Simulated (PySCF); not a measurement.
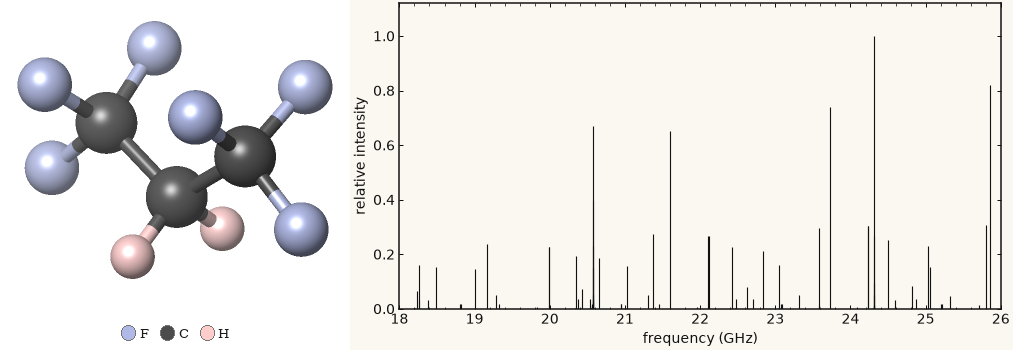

C₃H₂F₆ (CF3CH2CF3), SMILES FC(F)(F)CC(F)(F)F. Simulated rotational absorption lines between 18 and 26 GHz at 5 K: rigid rotor with the equilibrium constants and dipole of one optimised conformer (PBE0-D3(BJ)/def2-SVP, PySCF 2.14.0), commonest isotopes; no centrifugal distortion, hyperfine structure, internal rotation or nuclear-spin weights; lines within 1 MHz of each other are summed.

Q: What are the rotational constants, and what kind of rotor is it?

A: Rotational constants A, B, C = 2.934, 1.071, 1.055 GHz; Ray's κ = −0.98, a near-prolate asymmetric top.

Q: Which dipole components drive the lines?

A:
|μa|, |μb|, |μc| = 0.00, 0.01, 1.91 D; c-type lines carry 100 % of the intensity in this range.

Caveats: coarse grid, loose stop and no frequency check, small forces are noise and the end may be a saddle.

Time and hardware: the PBE0-D3(BJ)/def2-SVP geometry optimisation behind this (11 atoms in its input) took 2.1 min (wall time) on one thread (processor not recorded).
